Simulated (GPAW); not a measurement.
**C2H5B: property calculation**

System: C2H5B, multiplicity 3.
Method: PBE0/plane waves, UKS, scalar-relativistic datasets (GPAW 26.7.0).

The geometry comes from this level: GFN2-xTB.

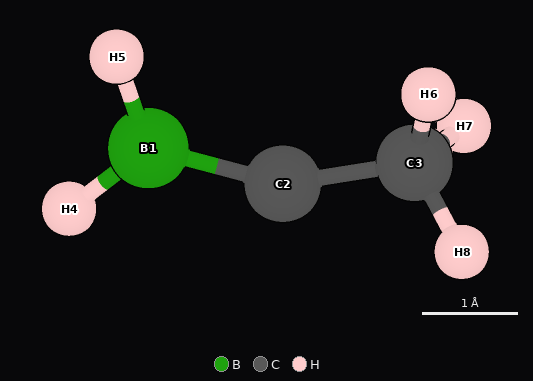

**Figure 1.** The structure (ball-and-stick view, seen at a tilt; atoms are numbered from 1 in the order of the input). Bond lengths as drawn: B–C 1.47 Å, B–H 1.18 Å, C–C 1.44 Å and C–H 1.10 Å.

Input file (sp.py):
```python
import numpy as np
from ase.io.zmatrix import parse_zmatrix
from ase.units import Debye
from gpaw import GPAW, PW

zmat = """
B
C 1 r2
C 2 r3 1 a3
H 1 r4 2 a4 3 d4
H 1 r5 4 a5 2 d5
H 3 r6 2 a6 1 d6
H 3 r7 6 a7 2 d7
H 3 r8 7 a8 6 d8
"""
values = dict(r2=1.46548, r3=1.438666, a3=151.6987, r4=1.176002, a4=121.57813, d4=179.6293, r5=1.182835, a5=118.04932, d5=-179.87177, r6=1.099657, a6=113.04384, d6=15.59705, r7=1.095825, a7=107.70243, d7=121.18896, r8=1.096046, a8=106.83399, d8=-116.08038)
molecule = parse_zmatrix(zmat, defs=values)
molecule.set_cell([8.0, 8.0, 8.0])
molecule.center()
molecule.set_initial_magnetic_moments([2.0, 0.0, 0.0, 0.0, 0.0, 0.0, 0.0, 0.0])

calculator = GPAW(mode={'name': 'pw', 'ecut': 520},
                  xc='PBE0',
                  occupations={'name': 'fermi-dirac', 'width': 0.0, 'fixmagmom': True},
                  eigensolver='davidson',
                  maxiter=80,
                  symmetry='off',
                  txt='-')
molecule.calc = calculator

energy = molecule.get_potential_energy()
print(f'Energy: {energy:.5f} eV')
forces = molecule.get_forces()
print('Forces (eV/Ang)')
for symbol, f in zip(molecule.symbols, forces):
    print(f'{symbol:2} {f[0]:9.4f} {f[1]:9.4f} {f[2]:9.4f}')
dipole = molecule.get_dipole_moment() / Debye
print(f'Dipole: {np.linalg.norm(dipole):.3f} D')
```

Hardware: 1 thread of AMD EPYC (Zen 5), 16 GiB of memory available, shared host.

Launched with:
```bash
python sp.py > sp.log
```

The program's output:
```
__  _  _
 | _ |_)|_||  |
 |__||  | ||/\| - 26.7.0

units:  Angstrom and eV
cores:  1
OpenMP: False

Versions:
  Python: 3.12.14
  ASE:    3.29.0
  Numpy:  2.5.5
  Scipy:  1.18.1
  Libxc:  7.0.0

        _gpaw.cpython-312-x86_64-linux-gnu.so

Input parameters:
  mode=PW(ecut=520),
  eigensolver=Davidson(niter=2),
  maxiter=80,
  occupations=Occupations(name='fermi-dirac', width=0.0, fixmagmom=True),
  symmetry=Symmetry(point_group=False, time_reversal=False),
  xc=XC(name='PBE0')

Diagonalizing LCAO Hamiltonian
Converting LCAO to pw mode
      .-------------------.
     /|                   |
    / |                   |
   /  |                   |
  /   |                   |
 *    |                   |
 |    |          H        |
 |    |  H       CH       |
 |    | H B  C    H       |
 |    |                   |
 |    .-------------------.
 |   /                   /
 |  /                   /
 | /                   /
 |/                   /
 *-------------------*

Atoms  # Å, Bohr magnetons
|   | symbol |        x |        y |        z |    initial magnetic moments |
|---|--------|----------|----------|----------|-----------------------------|
| 0 |      B | 2.588395 | 3.628770 | 4.155171 | ( 0.0000,  0.0000,  2.0000) |
| 1 |      C | 4.053875 | 3.628770 | 4.155171 | ( 0.0000,  0.0000,  0.0000) |
| 2 |      C | 5.320572 | 4.310854 | 4.155171 | ( 0.0000,  0.0000,  0.0000) |
| 3 |      H | 1.972569 | 2.626924 | 4.148689 | ( 0.0000,  0.0000,  0.0000) |
| 4 |      H | 1.990332 | 4.649231 | 4.164110 | ( 0.0000,  0.0000,  0.0000) |
| 5 |      H | 5.237476 | 5.373076 | 4.427244 | ( 0.0000,  0.0000,  0.0000) |
| 6 |      H | 5.766558 | 4.256797 | 3.155668 | ( 0.0000,  0.0000,  0.0000) |
| 7 |      H | 6.027431 | 3.834698 | 4.844332 | ( 0.0000,  0.0000,  0.0000) |

Unit cell  # Å
| periodic |        x |        y |        z |  lengths |    angles |
|----------|----------|----------|----------|----------|-----------|
|       no | 8.000000 | 0.000000 | 0.000000 | 8.000000 | 90.000000 |
|       no | 0.000000 | 8.000000 | 0.000000 | 8.000000 | 90.000000 |
|       no | 0.000000 | 0.000000 | 8.000000 | 8.000000 | 90.000000 |

Number of symmetries: 1
Symmetry operations  # r_c * U_cc + t_c -> r_c
|   | kind |            matrix            |
|---|------|------------------------------|
| 0 |  E   |  1, 0, 0,  0, 1, 0,  0, 0, 1 |

BZ-sampling:
  Number of BZ points: 1
  Number of IBZ points: 1

  Monkhorst-Pack size: [1, 1, 1]
  Monkhorst-Pack shift: [0, 0, 0]

K-points  # in reciprocal-cell coordinates
|   |                                coordinates |     weight |
|---|--------------------------------------------|------------|
| 0 | (  0.00000000,   0.00000000,   0.00000000) | 1.00000000 |

Plane wave coefficients: 6903
Cutoff: 520.0 eV

Spin-components: 2 (collinear spins)
Bands:           15
Projectors:      30
Spin-degeneracy: 1
Datatype:        float64

  Storage: CPU
  Wave functions: 3_313_440 bytes (3_313_440 per core)
  Projectors: 3_313_440 bytes (3_313_440 per core)

Parallelization:
  kpt:    1
  domain: 1
  band:   1

Density:
  Valence electrons: 16.0
  Components: 2
  Grid points: [45 45 45]
  Charge: 0.0  # |e|

Potential:
  Grid points: [45 45 45]

species:
  B:
    name:    Boron
    Z:       5.0
    valence: 3
    core:    2
    charge:  0.0  # [|e|]
    file:    B.PBE.gz
    compensation charges:
      type: gauss
      rc: 0.20  # [Å]
      lmax: 2
    cutoffs:
      filter: 1.14  # [Å]
      core: 1.38  # [Å]
    projectors
    | kind |    occ | energy [eV] | rcut [Å] |
    |------|--------|-------------|----------|
    |   2s |  2.000 |      -9.443 |    0.635 |
    |   2p |  1.000 |      -3.606 |    0.635 |
    |    s |        |      17.768 |    0.635 |
    |    p |        |      23.605 |    0.635 |
    |    d |        |       0.000 |    0.635 |

    Using partial waves for B as LCAO basis

  C:
    name:    Carbon
    Z:       6.0
    valence: 4
    core:    2
    charge:  0.0  # [|e|]
    file:    C.PBE.gz
    compensation charges:
      type: gauss
      rc: 0.20  # [Å]
      lmax: 2
    cutoffs:
      filter: 1.14  # [Å]
      core: 1.14  # [Å]
    projectors
    | kind |    occ | energy [eV] | rcut [Å] |
    |------|--------|-------------|----------|
    |   2s |  2.000 |     -13.751 |    0.635 |
    |   2p |  2.000 |      -5.284 |    0.635 |
    |    s |        |      13.461 |    0.635 |
    |    p |        |      21.927 |    0.635 |
    |    d |        |       0.000 |    0.635 |

    Using partial waves for C as LCAO basis

  H:
    name:    Hydrogen
    Z:       1.0
    valence: 1
    core:    0
    charge:  0.0  # [|e|]
    file:    H.PBE.gz
    compensation charges:
      type: gauss
      rc: 0.15  # [Å]
      lmax: 2
    cutoffs:
      filter: 0.85  # [Å]
      core: 0.53  # [Å]
    projectors
    | kind |    occ | energy [eV] | rcut [Å] |
    |------|--------|-------------|----------|
    |   1s |  1.000 |      -6.494 |    0.476 |
    |    s |        |      20.717 |    0.476 |
    |    p |        |       0.000 |    0.476 |

    Using partial waves for H as LCAO basis

Reference energy: -2787.196609  # eV

eigensolver:
  Davidson
  Converge bands: occupied
  niter=2

density mixing:
  MSR1-Mixer
  Pratt-step length: 0.05
  Maximum mixing coefficient: 0.75
  Old densities: 10
  SVD Regularization: 0.005
  Good broyden scale: 1.0
  Trust region scale: 1.0
  Backstep threshold: 4.0
  History deletion threshold: 6.0
  Fourier metric: weight=20.0, sigma=0.015

occupation numbers:
  Fixed magnetic moment: 2.000
  # Zero width

poisson solver:
  ecut: 4160.0  # eV

xc functional:
  name: HYB_GGA_XC_PBEH with 2 nearest neighbor stencil

Initialization done in: 0.976 s

convergence criteria:
- Maximum [total energy] change in last 3 cyles: 0.0005 eV / valence electron
- Maximum integral of absolute [dens]ity change: 0.0001 electrons / valence electron
- Maximum integral of absolute [eigenst]ate change: 4e-08 eV^2 / valence electron
maximum number of iterations: 80

IBZ(<points: 1, symmetries: 1>)
Occupied bands: 9
Transforming wave functions from IBZ to BZ: 0.002 seconds
Distributing wave functions and iFFT-ing to real space: 0.015 seconds
SCF iterations
|iter     |     time |      energy | eigst |  dens |  magmom |
|---------|----------|-------------|-------|-------|---------|
|iter:   1| 00:00:02 | -151.139609 | +0.92 |       |  +1.9781|
|iter:   2| 00:00:04 |  -43.108065 | -0.44 | -0.34 |  +1.9792|
|iter:   3| 00:00:06 |  -40.880815 | -0.37 | -0.37 |  +1.9930|
|iter:   4| 00:00:08 |  -39.436299 | -0.84 | -0.68 |  +1.9965|
|iter:   5| 00:00:10 |  -39.387543 | -0.94 | -0.99 |  +1.9979|
|iter:   6| 00:00:12 |  -39.429041 | -2.34 | -1.45 |  +1.9990|
|iter:   7| 00:00:14 |  -39.439628 | -2.13 | -1.71 |  +1.9997|
|iter:   8| 00:00:16 |  -39.428284 | -3.22 | -1.74 |  +1.9999|
|iter:   9| 00:00:18 |  -39.427653 | -2.83 | -2.01 |  +2.0000|
|iter:  10| 00:00:20 |  -39.427224c| -4.36 | -2.37 |  +2.0000|
|iter:  11| 00:00:22 |  -39.427224c| -3.85 | -2.65 |  +2.0000|
|iter:  12| 00:00:24 |  -39.427107c| -5.33 | -2.74 |  +2.0000|
|iter:  13| 00:00:26 |  -39.427068c| -4.86 | -2.99 |  +2.0000|
|iter:  14| 00:00:28 |  -39.427081c| -5.92 | -3.60 |  +2.0000|
|iter:  15| 00:00:30 |  -39.427075c| -6.19 | -3.48 |  +2.0000|
|iter:  16| 00:00:32 |  -39.427076c| -6.79 | -4.28c|  +2.0000|
|iter:  17| 00:00:34 |  -39.427075c| -7.98c| -4.18c|  +2.0000|

Converged in 17 steps
SCF loop duration: 33.382 s (1.964 s/step)
Energy contributions relative to reference atoms: (reference = -2787.196609)

Energy contributions:
  Kinetic:          38.617363
  Coulomb:         -40.400035
  Zero:              0.013069
  External:          0.000000
  Xc:               71.246737
  Entropy:           0.000000
  Spinorbit:         0.000000
  Hybrid_Xc_Cc:       -66.971003
  Hybrid_Xc_Vc:        -2.766155
  Hybrid_Xc_Vv:       -39.167052
  ----------------------------
  Free energy:     -39.427075
  Extrapolated:    -39.427075

dipole moment: (0.409908, 0.156706, -0.010581)  # |e|*Ang

Total magnetic moment: (0.000000, 0.000000, 2.000000)

Local magnetic moments
|        x |        y |         z |
|----------|----------|-----------|
| 0.000000 | 0.000000 |  0.041510 |  # B    0
| 0.000000 | 0.000000 |  0.500179 |  # C    1
| 0.000000 | 0.000000 | -0.016703 |  # C    2
| 0.000000 | 0.000000 |  0.011181 |  # H    3
| 0.000000 | 0.000000 |  0.020881 |  # H    4
| 0.000000 | 0.000000 |  0.026971 |  # H    5
| 0.000000 | 0.000000 |  0.022648 |  # H    6
| 0.000000 | 0.000000 |  0.022232 |  # H    7

Fermi levels: -0.313, -3.954
Eigenvalues  # (at kpt = [0.000, 0.000, 0.000])
| band index |      eig [eV] | occ [0-1] |      eig [eV] | occ [0-1] |
|------------|---------------|-----------|---------------|-----------|
|          0 |       -21.381 |     1.000 |       -20.636 |     1.000 |
|          1 |       -16.859 |     1.000 |       -15.463 |     1.000 |
|          2 |       -12.904 |     1.000 |       -12.326 |     1.000 |
|          3 |       -11.781 |     1.000 |       -11.274 |     1.000 |
|          4 |       -11.772 |     1.000 |       -11.254 |     1.000 |
|          5 |       -10.227 |     1.000 |        -9.676 |     1.000 |
|          6 |        -9.236 |     1.000 |        -8.782 |     1.000 |
|          7 |        -6.691 |     1.000 |        -2.480 |     0.000 |
|          8 |        -5.428 |     1.000 |        -0.629 |     0.000 |
|          9 |         0.004 |     0.000 |         0.241 |     0.000 |
|         10 |         0.430 |     0.000 |         1.542 |     0.000 |
|         11 |         1.817 |     0.000 |         2.043 |     0.000 |
|         12 |         1.894 |     0.000 |         2.088 |     0.000 |
|         13 |         2.235 |     0.000 |         2.439 |     0.000 |
|         14 |         2.348 |     0.000 |         2.489 |     0.000 |

Gap: 0.633 eV
Transition (v -> c):
  (s=1, k=0, n=8, [0.00, 0.00, 0.00]) -> (s=0, k=0, n=9, [0.00, 0.00, 0.00])
No difference between direct/indirect transitions
vacuum-level: 0.698  # V
Energy: -39.42708 eV

Forces  # eV/Ang
|        x |        y |        z |
|----------|----------|----------|
| -0.22191 |  0.08014 |  0.01060 |  # B    0
|  0.55083 | -0.25001 | -0.00935 |  # C    1
|  0.05333 |  0.10730 |  0.08021 |  # C    2
| -0.25851 | -0.48269 | -0.00872 |  # H    3
| -0.25914 |  0.48786 |  0.01012 |  # H    4
|  0.00059 |  0.02057 | -0.01734 |  # H    5
|  0.08763 |  0.01178 | -0.03376 |  # H    6
|  0.05013 |  0.02486 | -0.03175 |  # H    7

Force computation time: 0.529  # s
Forces (eV/Ang)
B    -0.2219    0.0801    0.0106
C     0.5508   -0.2500   -0.0094
C     0.0533    0.1073    0.0802
H    -0.2585   -0.4827   -0.0087
H    -0.2591    0.4879    0.0101
H     0.0006    0.0206   -0.0173
H     0.0876    0.0118   -0.0338
H     0.0501    0.0249   -0.0318
Dipole: 2.108 D
```

Key numbers:

| quantity | value |
| --- | --- |
| outcome | converged |
| energy relative to the program's reference atoms | −39.4271 eV |
| largest force | 0.605 eV/Å |
| dipole moment | 2.11 D |
| wall time | 35 s |
| peak memory | 0.38 GiB |

Remarks:

Settings noted for this run: solver set to davidson; vacuum set to 2.0 (from 4.5).
